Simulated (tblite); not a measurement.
**Molecular dynamics of C$_{5}$H$_{12}$O (part 1 of 2)**

C$_{5}$H$_{12}$O, computed with GFN2-xTB Langevin dynamics, gas phase (tblite 0.8.0).

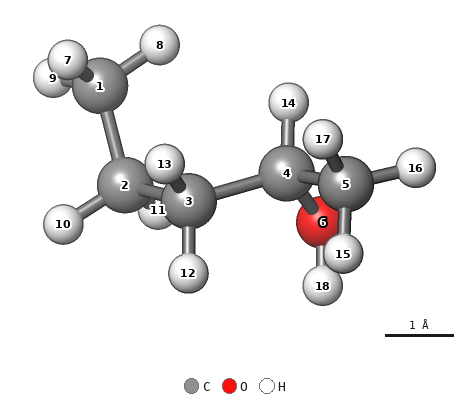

**Figure 1.** The starting structure (ball-and-stick view, seen at a tilt; atoms are numbered from 1 in the order of the input). Bond lengths as drawn: C–C 1.52 to 1.53 Å, C–H 1.09 Å, C–O 1.41 Å and H–O 0.96 Å.

Input file:
```
{"job": {"dt": 1.5, "steps": 5000, "equilibration": 400, "friction": 0.005, "h_mass": 4.0, "temperature": 350, "xc": "GFN2-xTB", "basis": "xTB", "kind": "md"}, "charge": 0, "multiplicity": 1}
C     -2.149763     0.823565     0.372458
C     -1.500935    -0.508647     0.017138
C     -0.038129    -0.590910     0.456819
C      0.904247     0.203850    -0.457780
C      2.334873     0.176588     0.083652
O      0.854432    -0.272807    -1.785993
H     -2.102581     0.997906     1.445782
H     -1.650019     1.646021    -0.132367
H     -3.194568     0.825849     0.070503
H     -2.060528    -1.315109     0.496847
H     -1.550345    -0.660388    -1.063017
H      0.281504    -1.637851     0.448303
H      0.062140    -0.219984     1.478186
H      0.565696     1.241921    -0.529083
H      2.678873    -0.851272     0.193614
H      3.000643     0.693700    -0.603197
H      2.382613     0.664792     1.052993
H      1.146808    -1.191954    -1.788262
```

The first line tells a small driver script what to run in tblite; the rest is the geometry in Å.

Hardware: 1 CPU thread, shared host.

Command:
```bash
OMP_NUM_THREADS=1 python <driver script> task.json out
```

What the program printed:
```
t/fs     T/K   E - E0/eV
     0.0    281.2     0.0000
   337.5    327.5     0.5972
   675.0    324.5     0.7748
  1012.5    418.6     0.5837
  1350.0    412.5     0.6686
  1687.5    310.8     0.8441
  2025.0    384.2     0.5320
  2362.5    257.1     0.8422
  2700.0    299.4     0.5360
  3037.5    306.3     0.8689
  3375.0    334.3     0.7414
  3712.5    339.3     0.9407
  4050.0    301.4     0.6808
  4387.5    331.2     1.0001
  4725.0    399.3     0.8929
  5062.5    368.2     0.9151
  5400.0    280.1     0.6122
  5737.5    390.1     0.7046
  6075.0    359.9     0.7887
  6412.5    320.6     0.7960
  6750.0    295.3     0.5980
  7087.5    408.2     0.6112
  7425.0    414.5     0.7619
  7762.5    532.8     0.9121
  8100.0    485.9     0.7727
```

Trajectory as extended XYZ (Å, eV, eV/Å), 25 frames, from step=0 to step=5400:
```
18
Properties=species:S:1:pos:R:3:forces:R:3 step=0 time_fs=0.0 energy=-568.48958 temperature=281.2
C    -2.1498    0.8236    0.3725   -0.0020   0.0010   0.0010
C    -1.5009   -0.5086    0.0171    0.0000   0.0000   0.0010
C    -0.0381   -0.5909    0.4568    0.0010   0.0000   0.0010
C     0.9042    0.2038   -0.4578    0.0010   0.0000   0.0000
C     2.3349    0.1766    0.0837    0.0020  -0.0020   0.0020
O     0.8544   -0.2728   -1.7860   -0.0030   0.0010  -0.0020
H    -2.1026    0.9979    1.4458    0.0010  -0.0010  -0.0010
H    -1.6500    1.6460   -0.1324    0.0000  -0.0020  -0.0010
H    -3.1946    0.8258    0.0705    0.0010   0.0000   0.0000
H    -2.0605   -1.3151    0.4968   -0.0020   0.0020  -0.0010
H    -1.5503   -0.6604   -1.0630    0.0000  -0.0010   0.0000
H     0.2815   -1.6379    0.4483    0.0020   0.0010   0.0000
H     0.0621   -0.2200    1.4782    0.0000   0.0000   0.0010
H     0.5657    1.2419   -0.5291    0.0010   0.0000   0.0000
H     2.6789   -0.8513    0.1936    0.0010   0.0000   0.0000
H     3.0006    0.6937   -0.6032   -0.0020   0.0010   0.0010
H     2.3826    0.6648    1.0530    0.0000  -0.0010  -0.0010
H     1.1468   -1.1920   -1.7883    0.0000   0.0010   0.0010
18
Properties=species:S:1:pos:R:3:forces:R:3 step=225 time_fs=337.5 energy=-567.89241 temperature=327.5
C    -1.6811    0.8320    0.5015    0.9410   0.0260  -0.4410
C    -0.9985   -0.4191   -0.0996   -0.4110   0.5110  -1.0790
C     0.4077   -0.6349    0.4711   -0.3870  -0.7470   0.9680
C     1.4024    0.5001    0.1560    0.2620   0.0030   0.3100
C     2.7582   -0.0974    0.5638    1.6730   0.1490  -1.2320
O     1.3570    0.8940   -1.2108   -0.2150   1.0870   1.4620
H    -1.5430    0.7113    1.5654    0.0230   0.7440   0.3540
H    -1.2261    1.7879    0.0564   -0.6680  -1.4400   0.9830
H    -2.7414    0.7984    0.3052   -0.1880   0.1890  -0.2220
H    -1.6819   -1.3021   -0.0130    0.8060   0.5670   0.1760
H    -0.9245   -0.1649   -1.1766    0.1460  -0.5750   0.2830
H     0.8882   -1.5962    0.1815   -0.6020   0.4730  -0.6040
H     0.3429   -0.8042    1.5772   -0.1010   0.6480  -0.5700
H     1.2212    1.4273    0.7903    0.0300  -0.9540  -0.9210
H     2.9877   -1.0983    0.0578   -0.6590   1.1270   0.9620
H     3.6508    0.5174    0.2571   -0.9960  -0.1140   0.1890
H     2.7784   -0.1226    1.6401    0.1090  -0.5530   0.1990
H     1.5063    0.1249   -1.7208    0.2370  -1.1390  -0.8160
18
Properties=species:S:1:pos:R:3:forces:R:3 step=450 time_fs=675.0 energy=-567.71476 temperature=324.5
C    -1.1703    1.4354    1.4635   -1.2920   3.0930   0.7310
C    -0.6934    0.2559    0.6621    0.1700   1.7680  -0.6140
C     0.6626   -0.3271    0.9784    0.3280  -0.6100  -1.6620
C     1.8053    0.5368    0.3867    0.3750  -0.2930  -1.0680
C     3.1858   -0.1201    0.6558   -0.6980   0.3520  -0.3370
O     1.6639    0.7661   -1.0228   -0.1140  -0.1850   0.4200
H    -1.4241    1.2180    2.5085    0.0760  -0.4170  -0.2500
H    -0.5356    2.3361    1.5483    0.3280  -0.5810  -0.3490
H    -2.1490    1.9132    1.0215    1.5370  -1.2120   0.5120
H    -1.5742   -0.2964    0.8181   -0.4140  -2.0450  -0.4960
H    -0.5845    0.6109   -0.3668   -0.4620  -0.2440  -0.1840
H     0.7336   -1.3502    0.4900   -0.0820   0.9130   0.7820
H     0.8498   -0.3441    2.0093    0.1170  -0.5200   1.4800
H     1.7668    1.5367    0.8152    0.0170   0.1020   0.0570
H     3.1101   -1.1692    0.4328   -0.0850  -0.6020  -0.0600
H     3.9586    0.2631   -0.0526   -0.4800   0.1710   1.1550
H     3.3350   -0.0270    1.7307    0.7650   0.1920  -0.3360
H     1.8429   -0.0565   -1.5018   -0.0870   0.1170   0.2190
18
Properties=species:S:1:pos:R:3:forces:R:3 step=675 time_fs=1012.5 energy=-567.90585 temperature=418.6
C    -1.4220    1.3915    1.9458   -1.4300   1.3280  -0.3790
C    -0.8616    0.4084    0.9823    0.1130  -1.2030   0.3980
C     0.6295    0.1688    1.2454    0.4060  -0.4180  -0.0770
C     1.4342    1.1972    0.4429    0.3700  -0.6510   0.3520
C     2.9711    0.9830    0.5811   -0.7440   1.8440   0.7050
O     1.0783    1.1783   -0.9064    0.1950  -0.3510  -0.4170
H    -1.4547    1.0929    3.0028    0.4000   0.2490  -0.5500
H    -0.9735    2.3572    1.7220    0.3510   0.1100   0.8470
H    -2.4513    1.5553    1.5970   -0.1920  -0.0800   0.5370
H    -1.4704   -0.4775    1.0802    0.1880  -0.9280   0.2990
H    -1.1150    0.7184   -0.0239    0.7120   0.4000  -0.3700
H     0.9577   -0.8438    0.9908   -0.2230  -0.0590  -0.0550
H     0.9156    0.3572    2.2962   -0.5140  -0.3030  -0.2690
H     1.0302    2.0900    0.9008    0.7110   0.9930  -0.4390
H     3.3009    0.0485    0.2107    0.0010  -0.9310  -0.4870
H     3.4894    1.7895    0.0021   -0.3220  -0.6260   0.7880
H     3.1939    1.0040    1.6606    0.2670   0.3000  -0.5440
H     1.4179    0.3178   -1.2040   -0.2890   0.3250  -0.3390
18
Properties=species:S:1:pos:R:3:forces:R:3 step=900 time_fs=1350.0 energy=-567.82098 temperature=412.5
C    -2.2668    2.0762    1.6685    1.1180   0.8460   0.5060
C    -1.3874    0.9682    1.0941   -0.3590  -1.1650   0.3060
C     0.1280    0.9558    1.4383   -0.4140   0.7240  -0.1190
C     0.8985    1.8730    0.4827   -0.6230   0.4900  -0.2920
C     2.1452    2.5305    1.0582   -0.3720   0.9820   0.4920
O     1.1190    1.2099   -0.7438    0.4090  -0.2930   0.4530
H    -2.1901    1.9981    2.7418   -0.4950  -0.1650   0.4990
H    -1.8853    3.0859    1.4885    0.1800  -0.1260  -0.4820
H    -3.2990    2.0869    1.3372    0.1000  -0.4840  -0.0160
H    -1.8020    0.0257    1.5118    0.1230   0.2760  -0.2980
H    -1.5383    0.9349    0.0258    0.2300  -0.0690  -0.4230
H     0.5968   -0.0340    1.2512   -0.6620   0.2480   0.6770
H     0.2333    1.3023    2.4860    0.1500  -0.4340  -0.5210
H     0.3029    2.6835    0.1331   -1.1110   0.7730   0.0380
H     2.2215    2.3911    2.1300    0.0080  -0.2460   0.1900
H     2.9812    2.0408    0.5908    0.5950   0.5930  -0.1860
H     2.0295    3.6568    0.9396    0.8380  -1.4880  -0.2870
H     1.5118    0.3825   -0.4596    0.2850  -0.4620  -0.5370
18
Properties=species:S:1:pos:R:3:forces:R:3 step=1125 time_fs=1687.5 energy=-567.64552 temperature=310.8
C    -3.1289    0.8365    1.6306   -0.7880   0.0590   0.9370
C    -1.8645    0.0996    2.0838    0.5050   2.6960  -0.6500
C    -0.7640    1.2331    2.2572   -1.0180   0.6820  -0.5720
C    -0.1653    1.8219    0.9452   -0.6040   1.9880   2.1090
C     1.0706    2.6926    1.3737   -0.1810  -1.2700   0.1390
O     0.0498    0.8313    0.0800    0.8570  -1.1570  -2.2020
H    -3.6127    1.3170    2.5338    0.4830  -0.1960  -1.1670
H    -2.9093    1.5888    0.8423   -0.3150  -0.6920   0.6570
H    -3.8169    0.0645    1.2759   -0.1670   0.4440  -0.2010
H    -2.0132   -0.3362    3.0609    0.0310  -0.5160  -0.1410
H    -1.6530   -0.5820    1.2509    0.4990  -0.0930   0.7100
H     0.0303    0.8622    2.8537    0.8460  -0.6210   0.4970
H    -1.1070    2.1613    2.7577   -0.5250  -0.8680   0.2220
H    -0.8513    2.5134    0.4663   -0.5030   0.1790  -0.1430
H     1.8103    2.7122    0.5972    0.3970  -0.3390  -0.3340
H     0.8834    3.7224    1.5991   -0.6630   0.3160   0.1870
H     1.4314    2.1898    2.2719    0.6370   0.3710  -0.1520
H     0.2705    0.0854    0.6174    0.5090  -0.9840   0.1040
18
Properties=species:S:1:pos:R:3:forces:R:3 step=1350 time_fs=2025.0 energy=-567.95756 temperature=384.2
C    -3.4070    0.6064    1.0933   -0.2510  -2.1310   2.6050
C    -2.3113   -0.2413    1.7880    0.6750  -0.4040  -1.1840
C    -1.3141    0.6602    2.4452    0.7020   2.0230  -0.3280
C    -0.3069    1.3195    1.3839   -1.9440  -1.4810   0.0020
C     0.6384    2.2894    2.0422   -0.6740   1.1850  -0.8830
O     0.2810    0.2904    0.5824    1.4830  -0.0430   1.9370
H    -3.9095    1.0626    1.9523   -0.0480   0.6210  -0.5120
H    -3.0159    1.2731    0.3919    0.2740   0.7710  -0.8140
H    -4.1099   -0.1084    0.7136   -0.3990  -0.0260  -0.7980
H    -2.6935   -0.9352    2.5559   -0.2630   0.2710  -0.5470
H    -1.6962   -0.8345    1.0420   -0.9540   0.3620   0.5660
H    -0.7531    0.0971    3.1459    0.8090  -0.5020   0.7300
H    -1.8104    1.4900    3.0148    0.3410  -0.5650  -0.5180
H    -0.9546    1.8223    0.6388    0.3800   0.1590   0.3620
H     1.2202    2.7201    1.2170    0.2490   0.0130   0.4970
H     0.0014    3.1009    2.4547    0.5590  -0.4210  -0.0880
H     1.2646    1.8984    2.8197    0.1970  -0.3530   0.1530
H     0.9766   -0.1375    1.1801   -1.1370   0.5220  -1.1780
18
Properties=species:S:1:pos:R:3:forces:R:3 step=1575 time_fs=2362.5 energy=-567.64734 temperature=257.1
C    -3.5369    1.1750    0.6971    0.5850   0.3040   1.8060
C    -2.8578    0.1238    1.5595    2.5250   0.6980   0.2010
C    -1.5821    0.7176    2.3240   -0.9710  -0.9190   0.7430
C    -0.3093    0.7796    1.4969   -0.5850   0.1720  -1.6800
C     0.7895    1.5841    2.2513   -0.2130  -3.6790  -1.2940
O     0.1289   -0.5444    1.1827   -0.4180   1.0300  -0.7240
H    -4.1804    1.7317    1.4417    0.3840  -0.2480  -1.5240
H    -2.7543    1.8135    0.2745   -0.5690   0.0350  -0.0550
H    -4.0267    0.6012   -0.0457   -0.9740   0.2990  -0.7360
H    -3.5560   -0.2972    2.2372   -0.5210  -0.2160   0.8800
H    -2.4654   -0.7188    0.9781    0.0410   0.2450  -0.1510
H    -1.3305   -0.0602    3.0767   -0.3470   0.5430   0.1650
H    -1.7378    1.6993    2.8461   -0.2630  -0.9250  -0.6100
H    -0.5887    1.1844    0.4306    0.8510  -0.1720   1.7630
H     1.6825    1.3723    1.7143    0.9670   0.1810  -0.4320
H     0.5566    2.5503    2.2351   -0.7810   3.8860  -0.1270
H     0.9453    1.2704    3.2570   -0.2520  -0.5130   0.7710
H     0.5305   -0.8629    1.9676    0.5400  -0.7210   1.0030
18
Properties=species:S:1:pos:R:3:forces:R:3 step=1800 time_fs=2700.0 energy=-567.95363 temperature=299.4
C    -3.1182    1.1401    0.2174    0.2050   0.5700   0.9070
C    -2.9320    0.1463    1.3513    1.3320   0.8540  -0.1950
C    -1.5946    0.4067    2.1078   -1.3710  -0.0180   0.7930
C    -0.3653    0.2342    1.2661    2.0650  -2.3010   2.5730
C     0.8539    0.6236    2.1818   -0.7950   0.0270  -0.3000
O    -0.1214   -1.1197    0.8444   -0.2480  -0.4210   0.3160
H    -2.9149    2.1537    0.5596    0.2500   0.0930   0.1170
H    -2.4168    0.9016   -0.5519   -0.1590  -0.0330  -0.7950
H    -4.1577    1.1621   -0.0322   -0.3890  -0.3030  -0.8650
H    -3.7442    0.2636    2.0061   -0.9920   0.1370   1.2200
H    -3.0073   -0.8373    0.9318    0.4100  -0.6700  -0.0570
H    -1.5995   -0.2536    3.0243    0.3130   0.4670  -0.9060
H    -1.5254    1.4600    2.4851   -0.5620  -0.7350  -0.2990
H    -0.3423    0.7974    0.3889   -0.1640   0.8810  -1.3110
H     1.7348    0.6752    1.6112    1.1110   0.1430  -1.0700
H     0.7083    1.6094    2.6108   -0.0970  -0.1520   0.3390
H     1.0833   -0.1496    2.9146   -0.5840   0.2150   0.2850
H     0.0190   -1.7594    1.5973   -0.3260   1.2440  -0.7510
18
Properties=species:S:1:pos:R:3:forces:R:3 step=2025 time_fs=3037.5 energy=-567.62064 temperature=306.3
C    -2.7698    0.8322    0.1667    0.2660   2.6180  -0.8390
C    -2.5697    0.4233    1.6068    2.0600   1.5520  -0.2380
C    -1.0588    0.7054    2.0299    0.3110  -1.7330  -0.1640
C     0.0616   -0.2253    1.2905   -2.0450   0.3140  -0.2870
C     1.4312    0.4546    1.3272   -0.6200  -0.1660   0.4570
O     0.0886   -1.5122    1.9261   -1.4940   0.5830  -2.6120
H    -2.2768    1.8547    0.0993   -0.5300  -0.7850  -0.1580
H    -2.2269    0.2576   -0.6135   -0.8230  -0.0820   0.8020
H    -3.8338    1.0557   -0.0964    0.8420  -0.7770   0.0990
H    -3.2111    0.9831    2.3004    0.1350  -0.0570  -0.3500
H    -2.7617   -0.5960    1.6860   -0.2170  -1.7710   0.4730
H    -1.0187    0.3879    3.0799    0.1670   0.3120  -0.0260
H    -0.7035    1.7372    1.9490   -0.6400  -0.1630  -0.1290
H    -0.3460   -0.4191    0.2358    0.8480   0.2140   1.2440
H     2.1462    0.1132    0.6394    0.5320  -0.8890  -1.4120
H     1.4272    1.5170    1.2034   -0.4860   0.6150   0.0280
H     1.8887    0.2238    2.2639    0.1580   0.1010   1.0570
H     0.6648   -1.4668    2.6353    1.5360   0.1150   2.0580
18
Properties=species:S:1:pos:R:3:forces:R:3 step=2250 time_fs=3375.0 energy=-567.74815 temperature=334.3
C    -3.1125   -0.5248    0.2258    1.4590   1.0340  -2.7360
C    -2.6436   -0.2113    1.6336    0.7300   0.1130  -0.7850
C    -1.2346    0.4141    1.8036   -2.0050   0.6040  -0.3270
C    -0.0969   -0.4504    1.3872    1.1790   1.3710  -1.7730
C     1.2101    0.4233    1.5884   -0.8820  -0.9520  -2.3350
O     0.0380   -1.6694    1.9804   -0.2700  -0.6290   2.4170
H    -2.8995    0.3767   -0.5098   -0.0990  -1.4470   1.4340
H    -2.6635   -1.4103   -0.2810    0.1480   0.5990   0.7010
H    -4.1586   -0.6726    0.0915   -0.8570  -0.0710   0.6180
H    -3.3884    0.4412    2.0110   -0.5220   0.7870   0.7540
H    -2.5972   -1.0841    2.2211   -0.3750  -1.3180   0.6400
H    -1.1241    0.7523    2.8134    0.0480  -0.2220   1.0310
H    -1.2372    1.3495    1.2589    0.2190   0.1630  -0.6330
H    -0.2317   -0.6670    0.2814    0.3270   0.1430   0.9330
H     1.9082   -0.0971    0.9074    0.3830   0.4360   0.9410
H     1.0098    1.3955    1.1225    0.2530  -0.1200   0.4940
H     1.5003    0.4862    2.6172    0.2200  -0.0100   0.1580
H     0.0393   -1.5012    2.9777    0.0460  -0.4810  -1.5320
18
Properties=species:S:1:pos:R:3:forces:R:3 step=2475 time_fs=3712.5 energy=-567.54890 temperature=339.3
C    -3.2862   -2.1594    0.8469   -0.1290  -1.6660  -1.0930
C    -2.9897   -1.4412    2.1064    0.1580   1.3670   3.3670
C    -1.7174   -0.4462    2.1535   -1.9220  -0.5460  -1.4510
C    -0.3988   -1.1187    1.9974    2.5140  -1.0370  -1.4880
C     0.7282   -0.1084    1.9871    1.1510   1.9160   0.8710
O     0.0232   -2.1270    2.9041   -0.6350  -0.5780  -1.3380
H    -3.6083   -1.4532    0.0584   -0.2210  -0.5490   0.4570
H    -2.3882   -2.6675    0.4317   -0.4380   0.2270   0.3950
H    -4.0530   -3.0137    1.0532    1.0530   1.7150  -0.5810
H    -3.8728   -0.7632    2.3627    0.8850  -0.7850  -0.2520
H    -2.9333   -2.1846    3.0154    0.1830   1.1830  -1.5980
H    -1.6488    0.1223    3.0981   -0.6350  -0.0840  -0.5190
H    -1.8654    0.2348    1.2166    0.3460  -0.7850   1.8030
H    -0.2158   -1.6023    1.0147   -0.9040  -0.1690   0.1610
H     1.7402   -0.5669    1.8872   -0.9160   0.0500   0.2560
H     0.6425    0.5800    1.1391   -0.1330   0.0030   0.2660
H     0.7246    0.5083    2.9516    0.0780  -0.6950  -1.1950
H    -0.2521   -1.8429    3.7412   -0.4360   0.4330   1.9400
18
Properties=species:S:1:pos:R:3:forces:R:3 step=2700 time_fs=4050.0 energy=-567.80876 temperature=301.4
C    -3.3769   -2.5604    2.2083    1.1200   0.2240  -1.1510
C    -2.6076   -2.0298    3.3696    0.1300   3.1610   0.4250
C    -1.5852   -0.8575    2.9513   -0.4020  -1.6500   0.8220
C    -0.4757   -1.3469    1.9857    1.0540  -0.6740   0.8290
C     0.6748   -0.3321    1.8317   -0.0650  -1.3090  -0.9690
O     0.1742   -2.6230    2.3320   -0.3550   1.9560   1.2720
H    -4.0003   -1.7501    1.8063   -0.1100  -0.5240   0.1670
H    -2.6263   -2.7909    1.4269   -0.7050  -0.4020   0.2100
H    -3.9229   -3.4325    2.5080   -0.4090  -0.2510  -0.2270
H    -3.3674   -1.5308    4.0273    0.7070  -0.3450  -0.0680
H    -2.0219   -2.6839    3.9678    0.1410  -1.0450   0.1070
H    -1.1727   -0.5524    3.9431   -0.1490   0.3700  -0.9830
H    -2.1562   -0.0953    2.4111    0.3400   0.1050   0.4790
H    -0.9649   -1.5637    1.0617   -0.0520  -0.0190  -0.8840
H     1.4787   -0.7328    1.2099   -0.1960  -0.3810  -0.0660
H     0.4187    0.5707    1.3795   -0.9800   1.4220  -0.8140
H     1.1264   -0.0746    2.7357    0.4720   0.1370   1.8060
H     0.6966   -2.3623    3.1387   -0.5430  -0.7750  -0.9570
```

Timing: the tblite run behind this (18 atoms in its input) took 31 s on one thread of AMD EPYC 7B13, with a peak memory of 0.45 GiB. The machine was shared with other jobs, which can slow a run.
